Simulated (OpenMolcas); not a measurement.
# CH2BFS (SMILES FB1CS1): levels of theory compared

We compute a comparison of 6 runs (HF/STO-3G, HF/3-21G, PBE0/def2-SVP, TPSSh/cc-pVDZ, MP2/aug-cc-pVDZ, CCSD/STO-3G) of CH2BFS. 

The results are computed with OpenMolcas 26.06.

2 further runs of the same task are left out: 2 set aside as unsound or not needed.

## (1) The system as given

The species is CH2BFS (6 atoms), meant as a singlet with charge 0. As SMILES, `FB1CS1`. The coordinates come from a GFN2-xTB relaxation.

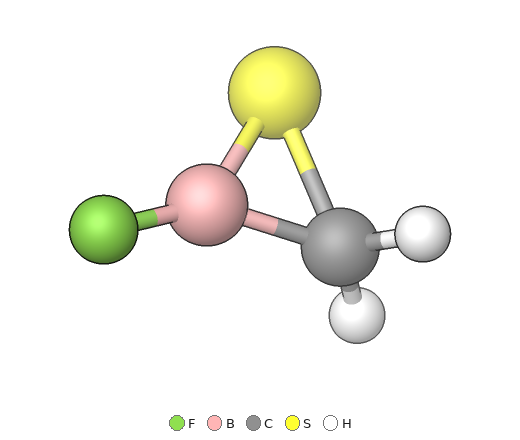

Viewed from a chosen angle; fluorine green, boron pink, carbon grey, sulfur yellow, hydrogen white.

## (2) Energy and gradient at HF/STO-3G (run 1)

run.input

```
&GATEWAY
BASLIB
$CurrDir
COORD
6
bohr
F     -0.58810167    -3.96080927     0.56011482
B     -0.61548380    -1.55101161     0.01269896
C      0.72533358     1.01056884     0.16739194
S     -2.41314247     0.76218324    -1.47147304
H      2.23836170     1.54347161    -1.10127569
H      0.65303266     2.19559720     1.83252411
BASIS
STO-3G
GROUP
NoSym
&SEWARD
&SCF
THRESHOLDS
1e-10 1e-07 1e-07 1e-05
PRORBITALS
0
&ALASKA
```

The basis set STO-3G is read from a file made from the Basis Set Exchange's data (not shown).

Run with:

```console
$ export MOLCAS_MEM=1860
$ pymolcas run.input > run.log
```

Log:

```text
--- Start Module: gateway ---
[...]
--- Stop Module: gateway /rc=_RC_ALL_IS_WELL_ ---
[...]
      Basis functions           26
[...]
--- Start Module: scf ---
[...]
       Convergence after  12 Iterations
[...]
::    Total SCF energy                               -554.1958087214
[...]
      Total spin, S                                     0.0000000000
[...]
      Total electronic charge=   38.000000
      Total            charge=   -0.000000
[...]
      Dipole Moment (debye):
      Origin of the operator (angstrom)=   -0.5813   -0.3625   -0.2334
                   X=  4.2430E-01               Y= -6.2195E-02               Z=  2.4431E-01           Total=  4.9354E-01
      Quadrupole Moment (debye*angstrom):
[...]
--- Stop Module: scf /rc=_RC_ALL_IS_WELL_ ---
--- Start Module: alaska ---
[...]
 *              Molecular gradients               *
 **************************************************
  Irreducible representation: a
 ------------------------------------------------------------------------------------------
                              X                       Y                       Z
 ------------------------------------------------------------------------------------------
  F1               -3.11539200835420E-03   -1.93799793208687E-02    2.56166663549440E-03
  B2                1.09923249907142E-02    8.49953425639383E-03    4.14052091494477E-03
  C3                2.98870985411046E-02   -7.18731136579898E-03    1.77253680850704E-02
  S4               -2.90018144961675E-02    1.03928321467652E-02   -1.79452425089917E-02
  H5               -4.45704109876877E-03    3.89273479692331E-03   -3.01588050300516E-03
  H6               -4.30517592849666E-03    3.78218948658837E-03   -3.46643262349300E-03
 ------------------------------------------------------------------------------------------
[...]
```

It took 2.2 s on 1 thread of AMD EPYC 7R13 (Zen 3), shared host; peak memory 0.37 GiB.

## (3) Energy and gradient at HF/3-21G (run 2)

coord.xyz

```xyz
6

F     -0.311210    -2.095970     0.296400
B     -0.325700    -0.820760     0.006720
C      0.383830     0.534770     0.088580
S     -1.276980     0.403330    -0.778670
H      1.184490     0.816770    -0.582770
H      0.345570     1.161860     0.969730
```

job.inp

```
&gateway
baslib
$CurrDir
coord
coord.xyz
basis
3-21G
group
NoSym
&seward
&scf
thresholds
1e-10 1e-07 1e-07 1e-05
prorbitals
1 2
&alaska
```

The basis set 3-21G is read from a file made from the Basis Set Exchange's data (not shown).

Run with:

```console
$ export MOLCAS_MEM=1860
$ pymolcas job.inp > job.log
```

Log:

```text
--- Start Module: gateway ---
[...]
--- Stop Module: gateway /rc=_RC_ALL_IS_WELL_ ---
[...]
      Basis functions           44
[...]
--- Start Module: scf ---
[...]
       Convergence after  13 Iterations
[...]
::    Total SCF energy                               -557.8694449818
[...]
      Total spin, S                                     0.0000000000
[...]
      Total electronic charge=   38.000000
      Total            charge=   -0.000000
[...]
      Dipole Moment (debye):
      Origin of the operator (angstrom)=   -0.5813   -0.3625   -0.2334
                   X=  1.6097E+00               Y=  3.3035E-01               Z=  7.9772E-01           Total=  1.8267E+00
      Quadrupole Moment (debye*angstrom):
[...]
--- Stop Module: scf /rc=_RC_ALL_IS_WELL_ ---
--- Start Module: alaska ---
[...]
 *              Molecular gradients               *
 **************************************************
  Irreducible representation: a
 ------------------------------------------------------------------------------------------
                              X                       Y                       Z
 ------------------------------------------------------------------------------------------
  F1               -3.78406512269813E-03    2.15323929092293E-02   -6.84070984896845E-03
  B2               -1.35404597330457E-02   -1.21383429337234E-02   -4.56018679024706E-03
  C3               -3.09054187308044E-02   -7.55880973146095E-03   -1.50204891207442E-02
  S4                4.64875524248107E-02   -1.47042348283986E-02    2.83708181266675E-02
  H5                2.65948080337397E-03    5.72010941857171E-03   -4.21261792389638E-03
  H6               -9.17089641625457E-04    7.14888516573664E-03    2.26318555720262E-03
 ------------------------------------------------------------------------------------------
[...]
```

Run time: 2.5 s. Hardware: 1 thread of AMD EPYC 7R13 (Zen 3), shared host; peak memory 0.38 GiB.

Runs 3 to 4 aren't shown in full; the table further down has their settings and results.

## (4) A single-point energy at MP2/aug-cc-pVDZ (run 5)

run.input

```
&GATEWAY
  BasLib = $CurrDir
  Coord
  6
  angstrom
  F       -0.311210      -2.095970       0.296400
  B       -0.325700      -0.820760       0.006720
  C        0.383830       0.534770       0.088580
  S       -1.276980       0.403330      -0.778670
  H        1.184490       0.816770      -0.582770
  H        0.345570       1.161860       0.969730
  Basis = aug-cc-pVDZ
  Group = NoSym

&SEWARD

&SCF
  Thresholds = 1e-10 1e-07 1e-07 1e-05
  PrOrbitals = 1

&MBPT2
  Frozen = 8
```

The basis set aug-cc-pVDZ is read from a file made from the Basis Set Exchange's data (not shown).

Run with:

```console
$ export MOLCAS_MEM=1860
$ pymolcas run.input > run.log
```

Log:

```text
--- Start Module: gateway ---
[...]
--- Stop Module: gateway /rc=_RC_ALL_IS_WELL_ ---
[...]
      Basis functions          114
[...]
--- Start Module: scf ---
[...]
       Convergence after  15 Iterations
[...]
::    Total SCF energy                               -560.7498711731
[...]
      Total spin, S                                     0.0000000000
[...]
      Total electronic charge=   38.000000
      Total            charge=   -0.000000
[...]
      Dipole Moment (debye):
      Origin of the operator (angstrom)=   -0.5813   -0.3625   -0.2334
                   X=  1.2889E+00               Y=  8.0202E-01               Z=  5.1950E-01           Total=  1.6045E+00
      Quadrupole Moment (debye*angstrom):
[...]
--- Stop Module: scf /rc=_RC_ALL_IS_WELL_ ---
[...]
--- Start Module: mbpt2 ---
[...]
WARNING!
Default frozen orbitals as non valence orbitals is overwritten by user input.
Default values:   8
[...]
       Reference weight ( Cref**2 )         =        0.83822
::    Total MBPT2 energy                             -561.3113493405
[...]
      Total MBPT2 calculations                           0.69      0.76
--- Stop Module: mbpt2 /rc=_RC_ALL_IS_WELL_ ---
[...]
```

It took 19 s on 1 thread of AMD EPYC 7R13 (Zen 3), shared host; peak memory 0.69 GiB.

## (5) The energy at CCSD/STO-3G (run 6)

mol.input

```
>>> EXPORT MOLCAS_PRINT=2

&gateway
 baslib=$CurrDir
 coord
 6
 angstrom
 F       -0.311210      -2.095970       0.296400
 B       -0.325700      -0.820760       0.006720
 C        0.383830       0.534770       0.088580
 S       -1.276980       0.403330      -0.778670
 H        1.184490       0.816770      -0.582770
 H        0.345570       1.161860       0.969730
 basis=STO-3G
 group=NoSym

&seward

&scf
 thresholds=1e-10 1e-07 1e-07 1e-05
 prorbitals=1 2

&rasscf
 fileorb=$Project.ScfOrb
 spin=1
 nactel=0 0 0
 inactive=19
 ras2=0
 outorbitals=Canonical
 orblisting=NoCore

&motra
 jobiph
 frozen=8

&ccsdt
 ccsd
 iterations=80
 accuracy=1e-08
 extrapolation=5 4
```

The basis set STO-3G is read from a file made from the Basis Set Exchange's data (not shown).

Run with:

```console
$ export MOLCAS_MEM=1860
$ pymolcas mol.input > mol.log
```

Log:

```text
--- Start Module: gateway ---
[...]
--- Stop Module: gateway /rc=_RC_ALL_IS_WELL_ ---
[...]
      Basis functions           26
[...]
       Convergence after  12 Iterations
[...]
::    Total SCF energy                               -554.1958087215
[...]
      Total spin, S                                     0.0000000000
[...]
      Number of active orbitals                  0
[...]
      Spin quantum number                      0.0
[...]
      Active orbitals                            0
[...]
      Number of CSFs                             1
[...]
      Number of root(s) required                 1
[...]
      Convergence after  4 iterations
[...]
      Natural orbitals and occupation numbers for root  1
      ************************************************************************************************************************
      *                                                    Final results                                                     *
      ************************************************************************************************************************
[...]
::    RASSCF root number  1 Total energy:   -554.19580872
[...]
      Total electronic charge=   38.000000
      Total            charge=   -0.000000
[...]
      Dipole Moment (debye):
      Origin of the operator (angstrom)=   -0.5813   -0.3625   -0.2334
                   X=  4.2430E-01               Y= -6.2195E-02               Z=  2.4431E-01           Total=  4.9354E-01
      Quadrupole Moment (debye*angstrom):
[...]
--- Start Module: motra ---
[...]
--- Stop Module: motra /rc=_RC_ALL_IS_WELL_ ---
--- Start Module: ccsdt ---
[...]
      Convergence after                    18  Iterations
      Total energy (diff) :    -554.37535850      -0.00000000
[...]
--- Stop Module: ccsdt /rc=_RC_ALL_IS_WELL_ ---
[...]
```

Wall time 3.3 s (1 thread of AMD EPYC 7R13 (Zen 3), shared host); peak memory 0.37 GiB.

## (6) All runs side by side

| run | level | integration grid | task | energy (Eh) | dipole moment (D) of the reference | HOMO energy (eV) | LUMO energy (eV) | wall time |
| --- | --- | --- | --- | --- | --- | --- | --- | --- |
| 1 | HF/STO-3G | – | gradient | -554.195809 | 0.49 | -7.34 | 7.84 | 2.2 s |
| 2 | HF/3-21G | – | gradient | -557.869445 | 1.83 | -10.52 | 3.38 | 2.5 s |
| 3 | PBE0/def2-SVP | UltraFine | gradient | -561.679994 | 1.24 | -7.61 | -0.29 | 16 s |
| 4 | TPSSh/cc-pVDZ | UltraFine | gradient | -562.273425 | 1.24 | -6.94 | -0.74 | 24 s |
| 5 | MP2/aug-cc-pVDZ | – | energy | -561.311349 | 1.60 | -10.39 | 0.90 | 19 s |
| 6 | CCSD/STO-3G | – | energy | -554.375358 | 0.49 | -7.34 | 7.84 | 3.3 s |

## (7) What came out

```
                                          quantity          value
                               run 6: total energy  -554.37536 Eh
         run 6: dipole moment (mean-field density)         0.49 D
        run 6: HOMO energy (Hartree–Fock orbitals)       -7.34 eV
        run 6: LUMO energy (Hartree–Fock orbitals)        7.84 eV
      run 6: HOMO–LUMO gap (Hartree–Fock orbitals)       15.18 eV
run 6: correlation energy (8 core orbitals frozen)     -179.5 mEh
```

Over runs 1, 2, 3, 4 the dipole moment (its size) runs from 0.49 D (HF/STO-3G) to 1.83 D (HF/3-21G). Over runs 1, 2, 3, 4 the HOMO–LUMO gap runs from 6.20 eV (TPSSh/cc-pVDZ) to 15.18 eV (HF/STO-3G). The two ends differ in method and basis. Totals of different functionals can't be ranked against each other. In runs 1, 6 the basis is minimal, so the values are rough. All runs together took 67 s, the longest 24 s.
